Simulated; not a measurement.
Run report: HfH₂O₂F₂, molecular dynamics (part 1 of 4)

HfH₂O₂F₂, computed with RKS PBE/def2-SVP.

It belongs to a series of runs on one base structure; here: dynamics from the start. Figures and captions count atoms from 1; the log counts them from 0 in places.

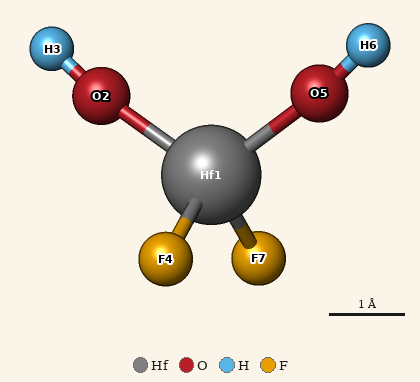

**Figure 1.** The structure as given in the input (ball-and-stick view, seen at a tilt; atoms are numbered from 1 in the order of the input). Sticks mark near contacts.

### Input file
```yaml
crystal:
  periodic: [false, false, false]
  atoms:
    - { symbol: Hf, position_ang: [-0.138664, -0.116847, -0.032991] }
    - { symbol: O, position_ang: [-0.30759, -0.194919, 1.885609] }
    - { symbol: H, position_ang: [-0.476448, -0.136133, 2.83371] }
    - { symbol: F, position_ang: [1.715554, 0.172021, -0.490605] }
    - { symbol: O, position_ang: [-1.202794, 1.297967, -0.795457] }
    - { symbol: H, position_ang: [-1.769731, 2.032768, -1.058635] }
    - { symbol: F, position_ang: [-0.703128, -1.804457, -0.78413] }
basis:
  gaussian: { orbitals: def2-SVP }
hamiltonian:
  xc: pbe
md:
  timestep: 0.25
  n_steps: 150
  ensemble: nvt_langevin
  temperature: 2000.0
  initial_velocities: maxwell_boltzmann
  seed: 410318
  friction: 0.001
```

Launch command:
```bash
dft run input.yaml --threads 1 --pin off --max-ram 2048MiB --backend cpu --events-out ev --progress --plain --runs-dir out
```

### Output
```
Engine: dft, aarch64-unknown-linux-gnu
Functional definition: PBE
  parameter kappa = 0.804
  parameter beta = 0.06672455060314922
  exchange = pbe_x(kappa = kappa, mu = beta*pi^2/3)
  correlation = pbe_c(beta = beta)
1012 factors; their error is unknown
mean field evaluation 1: about -10843.9099 eV, gradient 9.5e1 eV
mean field evaluation 2: about -10707.7687 eV, gradient 2.7e2 eV
mean field evaluation 4: about -10858.3073 eV, gradient 2.4e1 eV
mean field evaluation 8: about -10859.2406 eV, gradient 2.6e-1 eV
mean field evaluation 16: about -10859.1662 eV, gradient 6.2e-4 eV
mean field -10859.16618751 eV, -399.0669967839 hartree, gradient 3.4e-5 eV, S^2 0.000000; 0 other end points of the search recorded, 0 dependent functions left out
the calculation of the forces begins
reference -10859.16626093 eV, -399.0669994820 hartree; 24, 24 occupied and 74, 74 virtual orbitals, 1012 factors
md step     0: t =     0.00 fs  T =  1714.3 K  F+E_penalty+E_count = -10859.16618751 eV  E_kin = 1.551120 eV  (28 SCF iters)
these checks for a lower state are left out or cut short: starts, cluster_reference, orbital_swaps, neighbouring_geometries, increment
1012 factors; their error is unknown
mean field -10859.16544436 eV, -399.0669694736 hartree, gradient 6.8e-6 eV, S^2 0.000000; 0 other end points of the search recorded, 0 dependent functions left out
the calculation of the forces begins
reference -10859.16551774 eV, -399.0669721702 hartree; 24, 24 occupied and 74, 74 virtual orbitals, 1012 factors
md step     1: t =     0.25 fs  T =  1718.7 K  F+E_penalty+E_count = -10859.16544436 eV  E_kin = 1.555148 eV  (30 SCF iters)
[... from here on the SCF iterations and repeated set-up lines of each step are left out, up to the last step ...]
md step     2: t =     0.50 fs  T =  1732.5 K  F+E_penalty+E_count = -10859.16321680 eV  E_kin = 1.567639 eV  (30 SCF iters)
md step     3: t =     0.75 fs  T =  1695.9 K  F+E_penalty+E_count = -10859.15973795 eV  E_kin = 1.534481 eV  (30 SCF iters)
md step     4: t =     1.00 fs  T =  1678.6 K  F+E_penalty+E_count = -10859.15537325 eV  E_kin = 1.518836 eV  (30 SCF iters)
md step     5: t =     1.25 fs  T =  1684.0 K  F+E_penalty+E_count = -10859.15028268 eV  E_kin = 1.523687 eV  (30 SCF iters)
md step     6: t =     1.50 fs  T =  1688.9 K  F+E_penalty+E_count = -10859.14453347 eV  E_kin = 1.528153 eV  (30 SCF iters)
md step     7: t =     1.75 fs  T =  1683.1 K  F+E_penalty+E_count = -10859.13853454 eV  E_kin = 1.522943 eV  (30 SCF iters)
md step     8: t =     2.00 fs  T =  1689.4 K  F+E_penalty+E_count = -10859.13266123 eV  E_kin = 1.528592 eV  (30 SCF iters)
md step     9: t =     2.25 fs  T =  1682.8 K  F+E_penalty+E_count = -10859.12712037 eV  E_kin = 1.522640 eV  (30 SCF iters)
md step    10: t =     2.50 fs  T =  1662.4 K  F+E_penalty+E_count = -10859.12214854 eV  E_kin = 1.504143 eV  (30 SCF iters)
md step    11: t =     2.75 fs  T =  1661.3 K  F+E_penalty+E_count = -10859.11773810 eV  E_kin = 1.503136 eV  (30 SCF iters)
md step    12: t =     3.00 fs  T =  1682.9 K  F+E_penalty+E_count = -10859.11372594 eV  E_kin = 1.522764 eV  (30 SCF iters)
md step    13: t =     3.25 fs  T =  1659.9 K  F+E_penalty+E_count = -10859.10993708 eV  E_kin = 1.501930 eV  (30 SCF iters)
md step    14: t =     3.50 fs  T =  1645.4 K  F+E_penalty+E_count = -10859.10615306 eV  E_kin = 1.488794 eV  (30 SCF iters)
md step    15: t =     3.75 fs  T =  1648.2 K  F+E_penalty+E_count = -10859.10216523 eV  E_kin = 1.491283 eV  (30 SCF iters)
md step    16: t =     4.00 fs  T =  1681.8 K  F+E_penalty+E_count = -10859.09791797 eV  E_kin = 1.521737 eV  (30 SCF iters)
md step    17: t =     4.25 fs  T =  1673.1 K  F+E_penalty+E_count = -10859.09330546 eV  E_kin = 1.513817 eV  (30 SCF iters)
md step    18: t =     4.50 fs  T =  1656.7 K  F+E_penalty+E_count = -10859.08799359 eV  E_kin = 1.499014 eV  (49 SCF iters)
md step    19: t =     4.75 fs  T =  1656.9 K  F+E_penalty+E_count = -10859.08168130 eV  E_kin = 1.499163 eV  (30 SCF iters)
md step    20: t =     5.00 fs  T =  1630.4 K  F+E_penalty+E_count = -10859.07447322 eV  E_kin = 1.475250 eV  (30 SCF iters)
md step    21: t =     5.25 fs  T =  1616.2 K  F+E_penalty+E_count = -10859.06641724 eV  E_kin = 1.462379 eV  (30 SCF iters)
md step    22: t =     5.50 fs  T =  1647.6 K  F+E_penalty+E_count = -10859.05755188 eV  E_kin = 1.490814 eV  (30 SCF iters)
md step    23: t =     5.75 fs  T =  1649.9 K  F+E_penalty+E_count = -10859.04828017 eV  E_kin = 1.492900 eV  (30 SCF iters)
md step    24: t =     6.00 fs  T =  1634.8 K  F+E_penalty+E_count = -10859.03880321 eV  E_kin = 1.479175 eV  (29 SCF iters)
md step    25: t =     6.25 fs  T =  1671.4 K  F+E_penalty+E_count = -10859.02887719 eV  E_kin = 1.512336 eV  (30 SCF iters)
md step    26: t =     6.50 fs  T =  1659.6 K  F+E_penalty+E_count = -10859.01904344 eV  E_kin = 1.501599 eV  (30 SCF iters)
md step    27: t =     6.75 fs  T =  1658.2 K  F+E_penalty+E_count = -10859.00976825 eV  E_kin = 1.500349 eV  (30 SCF iters)
md step    28: t =     7.00 fs  T =  1644.0 K  F+E_penalty+E_count = -10859.00062119 eV  E_kin = 1.487484 eV  (30 SCF iters)
md step    29: t =     7.25 fs  T =  1647.2 K  F+E_penalty+E_count = -10858.99145628 eV  E_kin = 1.490451 eV  (30 SCF iters)
md step    30: t =     7.50 fs  T =  1633.4 K  F+E_penalty+E_count = -10858.98261510 eV  E_kin = 1.477937 eV  (30 SCF iters)
md step    31: t =     7.75 fs  T =  1626.2 K  F+E_penalty+E_count = -10858.97429055 eV  E_kin = 1.471423 eV  (30 SCF iters)
md step    32: t =     8.00 fs  T =  1611.2 K  F+E_penalty+E_count = -10858.96637236 eV  E_kin = 1.457855 eV  (30 SCF iters)
md step    33: t =     8.25 fs  T =  1616.3 K  F+E_penalty+E_count = -10858.95891597 eV  E_kin = 1.462469 eV  (30 SCF iters)
md step    34: t =     8.50 fs  T =  1579.5 K  F+E_penalty+E_count = -10858.95187663 eV  E_kin = 1.429186 eV  (30 SCF iters)
md step    35: t =     8.75 fs  T =  1557.3 K  F+E_penalty+E_count = -10858.94491138 eV  E_kin = 1.409108 eV  (30 SCF iters)
md step    36: t =     9.00 fs  T =  1545.1 K  F+E_penalty+E_count = -10858.93751232 eV  E_kin = 1.398015 eV  (30 SCF iters)
md step    37: t =     9.25 fs  T =  1529.0 K  F+E_penalty+E_count = -10858.92965459 eV  E_kin = 1.383496 eV  (30 SCF iters)
md step    38: t =     9.50 fs  T =  1529.5 K  F+E_penalty+E_count = -10858.92128035 eV  E_kin = 1.383880 eV  (30 SCF iters)
md step    39: t =     9.75 fs  T =  1502.4 K  F+E_penalty+E_count = -10858.91217345 eV  E_kin = 1.359385 eV  (30 SCF iters)
md step    40: t =    10.00 fs  T =  1500.7 K  F+E_penalty+E_count = -10858.90245071 eV  E_kin = 1.357846 eV  (30 SCF iters)
md step    41: t =    10.25 fs  T =  1469.9 K  F+E_penalty+E_count = -10858.89230335 eV  E_kin = 1.329966 eV  (31 SCF iters)
md step    42: t =    10.50 fs  T =  1476.0 K  F+E_penalty+E_count = -10858.88179582 eV  E_kin = 1.335505 eV  (31 SCF iters)
md step    43: t =    10.75 fs  T =  1467.5 K  F+E_penalty+E_count = -10858.87111788 eV  E_kin = 1.327867 eV  (31 SCF iters)
md step    44: t =    11.00 fs  T =  1454.0 K  F+E_penalty+E_count = -10858.86070893 eV  E_kin = 1.315650 eV  (31 SCF iters)
md step    45: t =    11.25 fs  T =  1462.6 K  F+E_penalty+E_count = -10858.85076306 eV  E_kin = 1.323389 eV  (31 SCF iters)
md step    46: t =    11.50 fs  T =  1453.6 K  F+E_penalty+E_count = -10858.84135051 eV  E_kin = 1.315259 eV  (31 SCF iters)
md step    47: t =    11.75 fs  T =  1407.2 K  F+E_penalty+E_count = -10858.83273557 eV  E_kin = 1.273301 eV  (31 SCF iters)
md step    48: t =    12.00 fs  T =  1402.3 K  F+E_penalty+E_count = -10858.82499917 eV  E_kin = 1.268845 eV  (31 SCF iters)
md step    49: t =    12.25 fs  T =  1388.8 K  F+E_penalty+E_count = -10858.81853899 eV  E_kin = 1.256589 eV  (32 SCF iters)
md step    50: t =    12.50 fs  T =  1400.7 K  F+E_penalty+E_count = -10858.81357866 eV  E_kin = 1.267382 eV  (32 SCF iters)
md step    51: t =    12.75 fs  T =  1436.1 K  F+E_penalty+E_count = -10858.80962638 eV  E_kin = 1.299374 eV  (51 SCF iters)
md step    52: t =    13.00 fs  T =  1449.9 K  F+E_penalty+E_count = -10858.80629306 eV  E_kin = 1.311882 eV  (32 SCF iters)
md step    53: t =    13.25 fs  T =  1434.0 K  F+E_penalty+E_count = -10858.80334281 eV  E_kin = 1.297507 eV  (32 SCF iters)
md step    54: t =    13.50 fs  T =  1441.7 K  F+E_penalty+E_count = -10858.80042606 eV  E_kin = 1.304512 eV  (32 SCF iters)
md step    55: t =    13.75 fs  T =  1459.3 K  F+E_penalty+E_count = -10858.79685170 eV  E_kin = 1.320405 eV  (32 SCF iters)
md step    56: t =    14.00 fs  T =  1468.7 K  F+E_penalty+E_count = -10858.79219259 eV  E_kin = 1.328907 eV  (32 SCF iters)
md step    57: t =    14.25 fs  T =  1465.4 K  F+E_penalty+E_count = -10858.78686884 eV  E_kin = 1.325885 eV  (32 SCF iters)
md step    58: t =    14.50 fs  T =  1451.1 K  F+E_penalty+E_count = -10858.78119752 eV  E_kin = 1.312982 eV  (32 SCF iters)
md step    59: t =    14.75 fs  T =  1448.3 K  F+E_penalty+E_count = -10858.77518473 eV  E_kin = 1.310490 eV  (32 SCF iters)
md step    60: t =    15.00 fs  T =  1424.0 K  F+E_penalty+E_count = -10858.76930156 eV  E_kin = 1.288431 eV  (32 SCF iters)
md step    61: t =    15.25 fs  T =  1409.4 K  F+E_penalty+E_count = -10858.76394342 eV  E_kin = 1.275281 eV  (32 SCF iters)
md step    62: t =    15.50 fs  T =  1415.0 K  F+E_penalty+E_count = -10858.75952797 eV  E_kin = 1.280360 eV  (32 SCF iters)
md step    63: t =    15.75 fs  T =  1432.1 K  F+E_penalty+E_count = -10858.75619809 eV  E_kin = 1.295779 eV  (31 SCF iters)
md step    64: t =    16.00 fs  T =  1426.4 K  F+E_penalty+E_count = -10858.75371455 eV  E_kin = 1.290637 eV  (31 SCF iters)
md step    65: t =    16.25 fs  T =  1422.0 K  F+E_penalty+E_count = -10858.75207785 eV  E_kin = 1.286631 eV  (31 SCF iters)
md step    66: t =    16.50 fs  T =  1415.3 K  F+E_penalty+E_count = -10858.75121621 eV  E_kin = 1.280559 eV  (31 SCF iters)
md step    67: t =    16.75 fs  T =  1416.6 K  F+E_penalty+E_count = -10858.75098493 eV  E_kin = 1.281748 eV  (31 SCF iters)
md step    68: t =    17.00 fs  T =  1394.4 K  F+E_penalty+E_count = -10858.75090602 eV  E_kin = 1.261688 eV  (31 SCF iters)
md step    69: t =    17.25 fs  T =  1411.9 K  F+E_penalty+E_count = -10858.75057239 eV  E_kin = 1.277476 eV  (31 SCF iters)
md step    70: t =    17.50 fs  T =  1404.7 K  F+E_penalty+E_count = -10858.74986614 eV  E_kin = 1.270961 eV  (30 SCF iters)
md step    71: t =    17.75 fs  T =  1384.7 K  F+E_penalty+E_count = -10858.74859959 eV  E_kin = 1.252942 eV  (31 SCF iters)
md step    72: t =    18.00 fs  T =  1385.8 K  F+E_penalty+E_count = -10858.74667786 eV  E_kin = 1.253907 eV  (31 SCF iters)
md step    73: t =    18.25 fs  T =  1359.1 K  F+E_penalty+E_count = -10858.74417957 eV  E_kin = 1.229704 eV  (31 SCF iters)
md step    74: t =    18.50 fs  T =  1358.8 K  F+E_penalty+E_count = -10858.74135019 eV  E_kin = 1.229509 eV  (31 SCF iters)
md step    75: t =    18.75 fs  T =  1330.1 K  F+E_penalty+E_count = -10858.73840151 eV  E_kin = 1.203522 eV  (31 SCF iters)
md step    76: t =    19.00 fs  T =  1329.3 K  F+E_penalty+E_count = -10858.73562395 eV  E_kin = 1.202750 eV  (31 SCF iters)
md step    77: t =    19.25 fs  T =  1329.0 K  F+E_penalty+E_count = -10858.73306247 eV  E_kin = 1.202518 eV  (30 SCF iters)
md step    78: t =    19.50 fs  T =  1331.7 K  F+E_penalty+E_count = -10858.73051930 eV  E_kin = 1.204904 eV  (31 SCF iters)
md step    79: t =    19.75 fs  T =  1309.8 K  F+E_penalty+E_count = -10858.72797179 eV  E_kin = 1.185107 eV  (31 SCF iters)
md step    80: t =    20.00 fs  T =  1291.9 K  F+E_penalty+E_count = -10858.72556195 eV  E_kin = 1.168894 eV  (31 SCF iters)
md step    81: t =    20.25 fs  T =  1288.2 K  F+E_penalty+E_count = -10858.72335506 eV  E_kin = 1.165569 eV  (30 SCF iters)
md step    82: t =    20.50 fs  T =  1264.6 K  F+E_penalty+E_count = -10858.72136594 eV  E_kin = 1.144276 eV  (32 SCF iters)
md step    83: t =    20.75 fs  T =  1271.7 K  F+E_penalty+E_count = -10858.72000387 eV  E_kin = 1.150657 eV  (32 SCF iters)
md step    84: t =    21.00 fs  T =  1284.8 K  F+E_penalty+E_count = -10858.71952250 eV  E_kin = 1.162536 eV  (52 SCF iters)
md step    85: t =    21.25 fs  T =  1279.6 K  F+E_penalty+E_count = -10858.71963244 eV  E_kin = 1.157772 eV  (32 SCF iters)
md step    86: t =    21.50 fs  T =  1272.2 K  F+E_penalty+E_count = -10858.71993143 eV  E_kin = 1.151123 eV  (32 SCF iters)
md step    87: t =    21.75 fs  T =  1279.3 K  F+E_penalty+E_count = -10858.71988061 eV  E_kin = 1.157493 eV  (32 SCF iters)
md step    88: t =    22.00 fs  T =  1272.6 K  F+E_penalty+E_count = -10858.71919416 eV  E_kin = 1.151457 eV  (31 SCF iters)
md step    89: t =    22.25 fs  T =  1289.1 K  F+E_penalty+E_count = -10858.71795522 eV  E_kin = 1.166428 eV  (31 SCF iters)
md step    90: t =    22.50 fs  T =  1285.1 K  F+E_penalty+E_count = -10858.71613382 eV  E_kin = 1.162815 eV  (32 SCF iters)
md step    91: t =    22.75 fs  T =  1294.6 K  F+E_penalty+E_count = -10858.71349284 eV  E_kin = 1.171400 eV  (32 SCF iters)
md step    92: t =    23.00 fs  T =  1292.2 K  F+E_penalty+E_count = -10858.70990911 eV  E_kin = 1.169243 eV  (32 SCF iters)
md step    93: t =    23.25 fs  T =  1294.9 K  F+E_penalty+E_count = -10858.70567128 eV  E_kin = 1.171618 eV  (32 SCF iters)
md step    94: t =    23.50 fs  T =  1279.4 K  F+E_penalty+E_count = -10858.70138584 eV  E_kin = 1.157608 eV  (32 SCF iters)
md step    95: t =    23.75 fs  T =  1271.1 K  F+E_penalty+E_count = -10858.69724578 eV  E_kin = 1.150075 eV  (32 SCF iters)
md step    96: t =    24.00 fs  T =  1287.8 K  F+E_penalty+E_count = -10858.69326283 eV  E_kin = 1.165201 eV  (32 SCF iters)
md step    97: t =    24.25 fs  T =  1263.8 K  F+E_penalty+E_count = -10858.68969498 eV  E_kin = 1.143534 eV  (31 SCF iters)
md step    98: t =    24.50 fs  T =  1230.2 K  F+E_penalty+E_count = -10858.68678256 eV  E_kin = 1.113073 eV  (31 SCF iters)
md step    99: t =    24.75 fs  T =  1226.9 K  F+E_penalty+E_count = -10858.68428811 eV  E_kin = 1.110149 eV  (31 SCF iters)
md step   100: t =    25.00 fs  T =  1214.2 K  F+E_penalty+E_count = -10858.68200631 eV  E_kin = 1.098598 eV  (31 SCF iters)
md step   101: t =    25.25 fs  T =  1200.3 K  F+E_penalty+E_count = -10858.67980494 eV  E_kin = 1.086077 eV  (31 SCF iters)
md step   102: t =    25.50 fs  T =  1192.9 K  F+E_penalty+E_count = -10858.67760786 eV  E_kin = 1.079386 eV  (31 SCF iters)
md step   103: t =    25.75 fs  T =  1175.6 K  F+E_penalty+E_count = -10858.67535550 eV  E_kin = 1.063722 eV  (31 SCF iters)
md step   104: t =    26.00 fs  T =  1176.0 K  F+E_penalty+E_count = -10858.67255536 eV  E_kin = 1.064080 eV  (31 SCF iters)
md step   105: t =    26.25 fs  T =  1189.1 K  F+E_penalty+E_count = -10858.66897606 eV  E_kin = 1.075963 eV  (32 SCF iters)
md step   106: t =    26.50 fs  T =  1174.5 K  F+E_penalty+E_count = -10858.66452057 eV  E_kin = 1.062739 eV  (32 SCF iters)
md step   107: t =    26.75 fs  T =  1170.9 K  F+E_penalty+E_count = -10858.65923307 eV  E_kin = 1.059449 eV  (32 SCF iters)
md step   108: t =    27.00 fs  T =  1194.5 K  F+E_penalty+E_count = -10858.65318297 eV  E_kin = 1.080801 eV  (32 SCF iters)
md step   109: t =    27.25 fs  T =  1213.9 K  F+E_penalty+E_count = -10858.64629637 eV  E_kin = 1.098332 eV  (31 SCF iters)
md step   110: t =    27.50 fs  T =  1230.2 K  F+E_penalty+E_count = -10858.63874450 eV  E_kin = 1.113074 eV  (31 SCF iters)
md step   111: t =    27.75 fs  T =  1225.3 K  F+E_penalty+E_count = -10858.63057403 eV  E_kin = 1.108715 eV  (31 SCF iters)
md step   112: t =    28.00 fs  T =  1210.0 K  F+E_penalty+E_count = -10858.62213226 eV  E_kin = 1.094788 eV  (31 SCF iters)
md step   113: t =    28.25 fs  T =  1174.5 K  F+E_penalty+E_count = -10858.61396913 eV  E_kin = 1.062691 eV  (31 SCF iters)
md step   114: t =    28.50 fs  T =  1140.1 K  F+E_penalty+E_count = -10858.60605936 eV  E_kin = 1.031596 eV  (30 SCF iters)
md step   115: t =    28.75 fs  T =  1148.4 K  F+E_penalty+E_count = -10858.59852594 eV  E_kin = 1.039096 eV  (31 SCF iters)
md step   116: t =    29.00 fs  T =  1143.9 K  F+E_penalty+E_count = -10858.59187592 eV  E_kin = 1.035020 eV  (32 SCF iters)
md step   117: t =    29.25 fs  T =  1167.2 K  F+E_penalty+E_count = -10858.58620003 eV  E_kin = 1.056137 eV  (32 SCF iters)
md step   118: t =    29.50 fs  T =  1168.0 K  F+E_penalty+E_count = -10858.58133101 eV  E_kin = 1.056858 eV  (49 SCF iters)
md step   119: t =    29.75 fs  T =  1171.6 K  F+E_penalty+E_count = -10858.57687799 eV  E_kin = 1.060117 eV  (32 SCF iters)
md step   120: t =    30.00 fs  T =  1185.8 K  F+E_penalty+E_count = -10858.57294477 eV  E_kin = 1.072904 eV  (32 SCF iters)
md step   121: t =    30.25 fs  T =  1189.7 K  F+E_penalty+E_count = -10858.56926488 eV  E_kin = 1.076468 eV  (32 SCF iters)
md step   122: t =    30.50 fs  T =  1187.3 K  F+E_penalty+E_count = -10858.56521820 eV  E_kin = 1.074255 eV  (32 SCF iters)
md step   123: t =    30.75 fs  T =  1181.9 K  F+E_penalty+E_count = -10858.56086026 eV  E_kin = 1.069385 eV  (32 SCF iters)
md step   124: t =    31.00 fs  T =  1175.2 K  F+E_penalty+E_count = -10858.55605557 eV  E_kin = 1.063309 eV  (32 SCF iters)
md step   125: t =    31.25 fs  T =  1168.5 K  F+E_penalty+E_count = -10858.55059038 eV  E_kin = 1.057296 eV  (32 SCF iters)
md step   126: t =    31.50 fs  T =  1162.7 K  F+E_penalty+E_count = -10858.54426047 eV  E_kin = 1.052047 eV  (32 SCF iters)
md step   127: t =    31.75 fs  T =  1156.5 K  F+E_penalty+E_count = -10858.53681567 eV  E_kin = 1.046443 eV  (32 SCF iters)
md step   128: t =    32.00 fs  T =  1126.5 K  F+E_penalty+E_count = -10858.52803453 eV  E_kin = 1.019244 eV  (32 SCF iters)
md step   129: t =    32.25 fs  T =  1088.7 K  F+E_penalty+E_count = -10858.51817115 eV  E_kin = 0.985075 eV  (32 SCF iters)
md step   130: t =    32.50 fs  T =  1062.0 K  F+E_penalty+E_count = -10858.50817242 eV  E_kin = 0.960897 eV  (32 SCF iters)
md step   131: t =    32.75 fs  T =  1042.3 K  F+E_penalty+E_count = -10858.49922555 eV  E_kin = 0.943093 eV  (32 SCF iters)
md step   132: t =    33.00 fs  T =  1043.2 K  F+E_penalty+E_count = -10858.49168405 eV  E_kin = 0.943951 eV  (32 SCF iters)
md step   133: t =    33.25 fs  T =  1026.3 K  F+E_penalty+E_count = -10858.48551708 eV  E_kin = 0.928584 eV  (32 SCF iters)
md step   134: t =    33.50 fs  T =  1009.7 K  F+E_penalty+E_count = -10858.48068212 eV  E_kin = 0.913597 eV  (32 SCF iters)
md step   135: t =    33.75 fs  T =  1008.0 K  F+E_penalty+E_count = -10858.47724858 eV  E_kin = 0.912071 eV  (32 SCF iters)
md step   136: t =    34.00 fs  T =  1013.0 K  F+E_penalty+E_count = -10858.47490432 eV  E_kin = 0.916540 eV  (32 SCF iters)
md step   137: t =    34.25 fs  T =  1003.1 K  F+E_penalty+E_count = -10858.47296981 eV  E_kin = 0.907626 eV  (32 SCF iters)
md step   138: t =    34.50 fs  T =   986.9 K  F+E_penalty+E_count = -10858.47115289 eV  E_kin = 0.892995 eV  (32 SCF iters)
md step   139: t =    34.75 fs  T =   995.2 K  F+E_penalty+E_count = -10858.46911833 eV  E_kin = 0.900480 eV  (32 SCF iters)
md step   140: t =    35.00 fs  T =   991.2 K  F+E_penalty+E_count = -10858.46655025 eV  E_kin = 0.896887 eV  (32 SCF iters)
md step   141: t =    35.25 fs  T =   993.2 K  F+E_penalty+E_count = -10858.46323715 eV  E_kin = 0.898707 eV  (32 SCF iters)
md step   142: t =    35.50 fs  T =   990.6 K  F+E_penalty+E_count = -10858.45937395 eV  E_kin = 0.896310 eV  (32 SCF iters)
md step   143: t =    35.75 fs  T =   987.2 K  F+E_penalty+E_count = -10858.45504852 eV  E_kin = 0.893195 eV  (32 SCF iters)
md step   144: t =    36.00 fs  T =   985.6 K  F+E_penalty+E_count = -10858.45002354 eV  E_kin = 0.891798 eV  (32 SCF iters)
md step   145: t =    36.25 fs  T =   977.9 K  F+E_penalty+E_count = -10858.44427991 eV  E_kin = 0.884796 eV  (32 SCF iters)
md step   146: t =    36.50 fs  T =   976.4 K  F+E_penalty+E_count = -10858.43845197 eV  E_kin = 0.883467 eV  (32 SCF iters)
md step   147: t =    36.75 fs  T =   962.4 K  F+E_penalty+E_count = -10858.43292772 eV  E_kin = 0.870837 eV  (32 SCF iters)
md step   148: t =    37.00 fs  T =   942.7 K  F+E_penalty+E_count = -10858.42820355 eV  E_kin = 0.853000 eV  (32 SCF iters)
md step   149: t =    37.25 fs  T =   955.8 K  F+E_penalty+E_count = -10858.42488575 eV  E_kin = 0.864862 eV  (53 SCF iters)
these checks for a lower state are left out or cut short: starts, cluster_reference, orbital_swaps, neighbouring_geometries, increment
1012 factors; their error is unknown
mean field -10858.42243963 eV, -399.0396645533 hartree, gradient 7.7e-6 eV, S^2 0.000000; 0 other end points of the search recorded, 0 dependent functions left out
the calculation of the forces begins
reference -10858.42251192 eV, -399.0396672101 hartree; 24, 24 occupied and 74, 74 virtual orbitals, 1012 factors
1012 factors; their error is unknown
mean field evaluation 1216: about -10858.4986 eV, gradient 2.5e-1 eV
mean field -10858.42243963 eV, -399.0396645533 hartree, gradient 7.7e-6 eV, S^2 0.000000; 1 other end points of the search recorded, 0 dependent functions left out
the calculation of the forces begins
reference -10858.42251192 eV, -399.0396672101 hartree; 24, 24 occupied and 74, 74 virtual orbitals, 1012 factors
md step   150: t =    37.50 fs  T =   965.0 K  F+E_penalty+E_count = -10858.42243963 eV  E_kin = 0.873122 eV  (53 SCF iters)
```

Cost: the PBE/def2-SVP dynamics run behind this (7 atoms in its input) needed 7.9 min (wall time) on one thread of Arm Neoverse V2, with a peak memory of 0.17 GiB. The host was shared, so the time is rough. The program was a development build.
